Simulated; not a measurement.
## PtS2: single-point calculation

The run: single-point calculation of PtS2 (slab, 6 atoms in the cell). Method and program: DFT, PBE, dispersion d3bj, plane waves, PAW, no spin polarisation.

Some settings of this run were made unusual or wrong on purpose. Figures and captions count atoms from 1; the log counts them from 0 in places.

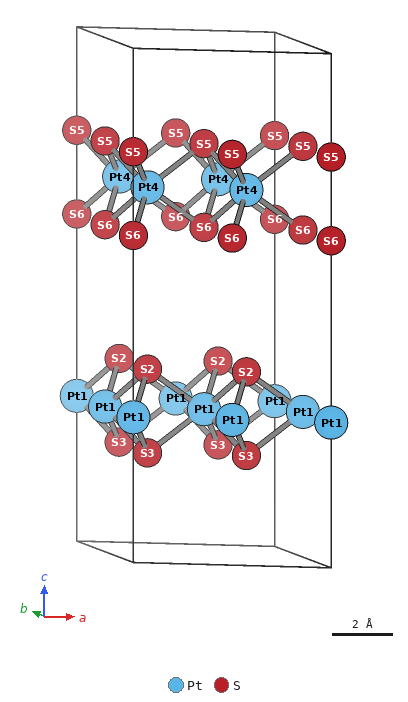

**Figure 1.** The structure (ball-and-stick view of the 2 × 2 repeat of the cell, with the vacuum cut short, seen slightly off an axis; atoms are numbered from 1 in the order of the input).

### The input
```yaml
crystal:
  lattice:
    - [3.4282869062, 0.0, 0.0]
    - [-1.7141434531, 2.9689835522, 0.0]
    - [0.0, 0.0, 23.1700237591]
  atoms:
    - { symbol: Pt, position: [0.0, 0.0, 0.2553949017] }
    - { symbol: S, position: [0.3333333333, 0.6666666667, 0.316573343] }
    - { symbol: S, position: [0.3333333333, 0.6666666667, 0.1942164603] }
    - { symbol: Pt, position: [1.3333333333, 0.6666666667, 0.5823264559] }
    - { symbol: S, position: [1.0, 0.0, 0.6435048973] }
    - { symbol: S, position: [1.0, 0.0, 0.5211480146] }
basis:
  ecutwfc: 420
kpoints:
  mp_grid: { grid: [12, 12, 1] }
hamiltonian:
  xc: pbe
  dispersion: d3bj
scf:
  occupations: { method: fermi_dirac, width: 1.0 }
  max_iter: 100
output:
  forces: true
  eigenvalues: true
efield:
  axis: 3
  dipole_correction: true
  ramp_width: 0.04
```

Run on 1 thread of Arm Neoverse V1, 24 GiB of memory available, shared host.

Launch command:
```bash
dft run input.yaml --threads 1 --pin off --max-ram 3072MiB --backend cpu --events-out ev --progress --plain --runs-dir out
```

### What the program printed
```
band count auto-derived: 70 (N_el = 60.0; filled up to band 30; 36 by the electrons, moments and atoms)
Engine: dft, aarch64-unknown-linux-gnu
Pseudopotentials: kind: paw
Pseudopotential: Pt, paw, valence charge 18, recommended cutoff 420 eV (normal), Pt.paw
Pseudopotential: S, paw, valence charge 6, recommended cutoff 420 eV (normal), S.paw
Functional definition: PBE
  parameter kappa = 0.804
  parameter beta = 0.06672455060314922
  exchange = pbe_x(kappa = kappa, mu = beta*pi^2/3)
  correlation = pbe_c(beta = beta)
Crystal: 6 atoms, lattice volume = 235.837 Å³
Basis set: ecut = 420 eV, 4565 PW (Γ), exchange–correlation on 48×48×320 points (8 copies of the dense FFT grid, shifted against one another)
Bands: 70, of which v1, the nominal top of the filled ones, is band 30 counted from 1 (29 counted from 0)
Symmetry: 6 space group operations
k-points: 19 of 144 (time reversal used)
Non-local potential: Pt, projectors of the file, l = 0: 3, l = 1: 2, l = 2: 2, l = 3: 1
Non-local potential: S, projectors of the file, l = 0: 2, l = 1: 2, l = 2: 2
PAW form: soft (Blöchl's): semilocal exchange-correlation on the pseudo side does not see the compensation charge
PAW one-centre angular grid: Pt, 590 points (default); XC on 64 Gauss nodes
PAW one-centre angular grid: S, 110 points (default); XC on 64 Gauss nodes
Initial density: superposition of atomic densities (neutral atoms: chi_scale 0, normalization atom), corrected by the library's trained network
Initial wavefunctions: pseudopotential atomic-orbital guess
Functional: x = pbe(κ = 0.804, μ = 0.2195149727645171), c = pbe(β = 0.06672455060314922)
SCF iter   1: F=—  HF=-28661.186272 eV  |F-HF|=—  |Δ(HF+E_count)|=         —  Δρ=1.39e-2  dr2=2.68e-1  ethr=1.77e-3  p=0.000 e·Å  D=1.07e-6 V/Å  ΔV_dip=-0.00 eV  dr2_dipole=4.61e-8  V_vac-E_F(+/−)=5.04/5.04 eV  ⟨swp⟩=9.2  Hψ=7195  notcnv=0
efield: sawtooth ramp at fractional position 0.8989 (placed from the atoms, in the widest stretch of the axis that holds none; the zero of the levels goes with the place), width 0.0400; the density the first Hamiltonian is built on has a dipole p = 0.000 e·Å; the dipole correction subtracts the counter field D = 1.07e-6 V/Å, which shifts the + side's vacuum level by -0.00 eV against the − side's; the planar-averaged density in the ramp window peaks in size at 8.8e-5 e/Å³
preconditioner: auto → LDOS  [metal: Δε(μ)=0.029 eV  Ē_g=15.597 eV  σ=1.000 eV  W_gap=0.01  n_scr=34 (ndim 8)  ℏωp=16.0 eV  f_vac=0.490  D(μ)=3.72/eV (n_scr^D=12)  β→1.0]
SCF iter   2: F=—  HF=-28661.153494 eV  |F-HF|=—  |Δ(HF+E_count)|=   3.28e-2  Δρ=6.01e-3  dr2=9.74e-2  ethr=4.47e-4  p=0.000 e·Å  D=6.76e-5 V/Å  ΔV_dip=-0.00 eV  dr2_dipole=6.47e-7  V_vac-E_F(+/−)=5.43/5.43 eV  ⟨swp⟩=2.4  Hψ=2112  notcnv=0
SCF iter   3: F=—  HF=-28661.122216 eV  |F-HF|=—  |Δ(HF+E_count)|=   3.13e-2  Δρ=1.19e-3  dr2=7.26e-3  ethr=1.62e-4  p=-0.000 e·Å  D=-1.86e-5 V/Å  ΔV_dip=0.00 eV  dr2_dipole=3.24e-7  V_vac-E_F(+/−)=5.39/5.39 eV  ⟨swp⟩=2.3  Hψ=2006  notcnv=0
SCF iter   4: F=—  HF=-28661.120173 eV  |F-HF|=—  |Δ(HF+E_count)|=   2.04e-3  Δρ=2.43e-4  dr2=9.90e-5  ethr=1.21e-5  p=0.000 e·Å  D=1.83e-5 V/Å  ΔV_dip=-0.00 eV  dr2_dipole=2.22e-8  V_vac-E_F(+/−)=5.45/5.45 eV  ⟨swp⟩=2.3  Hψ=1985  notcnv=0
SCF iter   5: F=—  HF=-28661.119932 eV  |F-HF|=—  |Δ(HF+E_count)|=   2.41e-4  Δρ=4.27e-5  dr2=4.76e-6  ethr=1.65e-7  p=-0.000 e·Å  D=-1.58e-6 V/Å  ΔV_dip=0.00 eV  dr2_dipole=2.44e-9  V_vac-E_F(+/−)=5.46/5.46 eV  ⟨swp⟩=3.4  Hψ=2363  notcnv=0
SCF iter   6: F=—  HF=-28661.119966 eV  |F-HF|=—  |Δ(HF+E_count)|=   3.45e-5  Δρ=8.82e-6  dr2=3.08e-7  ethr=7.94e-9  p=0.000 e·Å  D=4.35e-6 V/Å  ΔV_dip=-0.00 eV  dr2_dipole=3.25e-10  V_vac-E_F(+/−)=5.46/5.47 eV  ⟨swp⟩=4.7  Hψ=2926  notcnv=0
SCF iter   7: F=-28661.119966 eV  HF=-28661.119966 eV  |F-HF|=2.46e-9  |Δ(HF+E_count)|=   4.79e-7  Δρ=2.72e-6  dr2=3.38e-8  ethr=1.67e-10  p=-0.000 e·Å  D=-3.69e-6 V/Å  ΔV_dip=0.00 eV  dr2_dipole=8.55e-11  V_vac-E_F(+/−)=5.47/5.47 eV  ⟨swp⟩=14.3  Hψ=7676  notcnv=0
WARN: efield: at this solve's end the planar-averaged density reaches 6.63e-5 e/Å³ inside the ramp window [0.8557, 0.9820] (bound 1e-5 e/Å³), and 5.89e-5 e/Å³ on another of its planes; the window's nearer edge stands 4.92 Å from this solve's nearest atom along the axis. Its work functions, free energy, forces, stress, dipole, levels and responses can be off, and this figure does not tell by how much. A short vacuum, a low `basis.ecutwfc` or `basis.ecutrho_ratio` and negative occupations (`scf.occupations.method`) can put density there. See the manual's quickstart, § The vacuum guard
SCF 1 converged in 7 iterations: F = -28661.119966 eV  dr2 = 3.38e-8
  greatest PAW one-centre occupation: 1.000 electrons in one spin orbital (limit 2), on the Pt atom at site 3 (counted from 0), in its partial waves of l = 0
SCF converged after 7 iterations
Free energy (F): -28661.119966 eV
Harris-Foulkes:  -28661.119966 eV  (|F-HF|=2.46e-9)
Internal energy: -28649.367446 eV  (E = F + TS)
E sigma→0 (E₀):  -28655.243706 eV
Entropy (-TS):   -11.752520 eV (-1958.753 meV/atom)
Fermi energy:    2.370921 eV
Dipole field:    D = -0.000015 V/Å  (p = -0.000020 e·Å, saw-weighted, corrected)
Work function:   Φ+ = 5.4663 eV (in doubt: plateau slope 1.8e-2 eV/Å)   Φ− = 5.4678 eV (in doubt: plateau slope 1.6e-2 eV/Å)
Levels:          The Fermi level and band energies are counted from a zero that moves with the ramp; work functions are not
Vacuum region:   at the solve's end the planar-averaged density reaches 6.63e-5 e/Å³ inside the ramp window [0.8557, 0.9820] (bound 1e-5 e/Å³), and 5.89e-5 e/Å³ on another of its planes
--- Per-component energies (eV) ---
  E_band       = -1148.458821
  E_kinetic    = 1702.144761
  E_local      = -30684.987069  (includes V_loc(G=0)·N_el)
  E_nonlocal   = 516.751757
  E_hartree    = 14432.512390
  E_xc         = -908.001413
  E_vxc        = -950.026176  (∫ρ·V_xc dr)
  E_paw        = -21309.447589  (= ΣΔE_a)
  E_vpaw       = -597.379250  (= ΣTr[D̂ρ^β])
  E_aug_tail   = 0.000417  (compensation charges beyond the density's cutoff)
  E_efield     = 0.000000  (sawtooth field / dipole correction)
  E_vefield    = 0.000000  (∫n·V_field dr)
  E_ewald      = 7603.455540
  E_disp       = -1.796240  (pairwise vdW)
  E_smearing   = -11.752520  (= −TS)
  E_closure    = -0.000000  (closes the sum)
  Σ components = -28661.119966   (vs F -28661.119966, Δ=0.00e0)
--- Forces (eV/Å), atoms counted from 1 ---
  atom   1  Pt     0.00000000     0.00000000     0.01695938
  atom   2  S      0.00000000    -0.00000000     1.41067717
  atom   3  S      0.00000000    -0.00000000    -1.36625261
  atom   4  Pt    -0.00000000     0.00000000    -0.01695757
  atom   5  S     -0.00000000     0.00000000     1.36625651
  atom   6  S     -0.00000000     0.00000000    -1.41068648
  max |Σ_I F_I| component: 3.60e-6 eV/Å
--- Band table (eV; the first three rows and the last of 19) ---
  k-point 0: bands = ["-97.1095", "-97.1094", "-51.3919", "-51.3919", "-51.3086", "-51.3086", "-51.3086", "-51.3086", "-12.8737", "-12.8712", "-10.8980", "-10.8912", "-4.5058", "-4.4739", "-3.2948", "-3.2948", "-3.2947", "-3.2947", "-2.4166", "-2.4166", "-2.4165", "-2.4165", "-0.2171", "-0.1566", "0.4962", "0.6846", "2.7496", "2.7496", "2.7505", "2.7505", "3.0385", "3.0385", "3.0406", "3.0406", "5.4670", "5.6084", "6.9836", "7.3862", "7.8685", "8.5288", "9.2188", "9.4938", "10.3507", "10.6698", "10.6698", "10.6806", "10.6806", "12.4479", "12.7145", "13.4620", "13.7902", "13.9022", "13.9022", "13.9283", "13.9283", "15.2066", "15.3711", "15.3711", "15.4507", "15.4507", "16.7651", "16.9066", "16.9066", "16.9247", "16.9247", "17.3666", "17.3954", "17.4204", "17.9995", "19.7573"]
  k-point 1: bands = ["-97.1094", "-97.1094", "-51.3917", "-51.3916", "-51.3108", "-51.3107", "-51.3092", "-51.3091", "-12.7957", "-12.7933", "-10.8708", "-10.8642", "-4.4246", "-4.3932", "-3.3928", "-3.3926", "-3.2122", "-3.2121", "-2.4892", "-2.4890", "-2.4859", "-2.4828", "-0.3066", "-0.2560", "0.5907", "0.7642", "2.5254", "2.5358", "2.7359", "2.7567", "2.8370", "2.8387", "2.8847", "2.8871", "5.8811", "6.0097", "7.1019", "7.5008", "7.9741", "8.6697", "9.5882", "9.8155", "10.2658", "10.3017", "10.4785", "10.9147", "10.9249", "12.5381", "12.8047", "13.2493", "13.2891", "13.3591", "13.4689", "13.9615", "14.0017", "15.0380", "15.0692", "15.1349", "15.3557", "15.6071", "16.2876", "16.5989", "16.9622", "17.0214", "17.1544", "17.8604", "18.2880", "18.3009", "18.3350", "20.1384"]
  k-point 2: bands = ["-97.1093", "-97.1093", "-51.3909", "-51.3909", "-51.3166", "-51.3166", "-51.3107", "-51.3106", "-12.5743", "-12.5719", "-10.7945", "-10.7886", "-4.2404", "-4.2133", "-3.5903", "-3.5870", "-2.9718", "-2.9717", "-2.6746", "-2.6744", "-2.6552", "-2.6466", "-0.5909", "-0.5625", "0.6909", "0.8030", "2.1522", "2.2030", "2.2086", "2.2643", "2.4800", "2.4830", "3.0594", "3.0623", "6.7008", "6.8232", "7.4450", "7.8126", "8.1872", "8.9975", "9.5207", "9.6041", "10.2961", "10.4791", "10.7509", "11.5196", "11.5259", "12.2998", "12.3952", "12.7165", "12.7935", "12.9310", "13.1831", "14.1563", "14.2323", "14.3905", "14.4981", "14.6507", "15.1260", "15.3728", "15.8003", "16.3945", "17.1226", "17.2390", "17.8266", "18.7260", "18.9849", "19.1109", "19.4889", "19.7135"]
  k-point 18: bands = ["-97.1087", "-97.1086", "-51.3872", "-51.3872", "-51.3327", "-51.3327", "-51.3294", "-51.3294", "-11.2989", "-11.2988", "-10.3580", "-10.3579", "-4.3959", "-4.3942", "-4.0223", "-4.0222", "-2.8559", "-2.8559", "-2.8408", "-2.8372", "-1.3861", "-1.3861", "-1.3333", "-1.3333", "-1.2184", "-1.2164", "-0.8476", "-0.8476", "1.5997", "1.5997", "2.9723", "3.0055", "3.5500", "3.5500", "7.3155", "7.3155", "7.4710", "7.6407", "10.7524", "10.7525", "11.2616", "11.2616", "11.3831", "11.8447", "11.8448", "11.8795", "12.0290", "12.5299", "12.6584", "12.6912", "12.6912", "13.1056", "13.1056", "13.2463", "13.2557", "13.4796", "13.4796", "14.4614", "14.8143", "14.8143", "14.9928", "15.3448", "15.3448", "16.4270", "16.4270", "16.9319", "17.0302", "17.3651", "17.3651", "17.8507"]
```

### Outcome

```csv
quantity,value
outcome,converged
electrons treated,60
free energy,−28661.1200 eV
Fermi energy,2.371 eV
gap on the k-point mesh,none (metallic)
largest force (length of the vector),1.411 eV/Å
wall time,26 s
peak memory,0.55 GiB
```

The input was spoiled on purpose: a smearing of electronvolts (`scf.occupations`). So wide a smearing fills empty bands and washes out gaps and moments. The program still converged, but the numbers can't be taken as results for the intended system. Warnings of the run: the density in the vacuum is higher than it should be, so vacuum levels may be off.
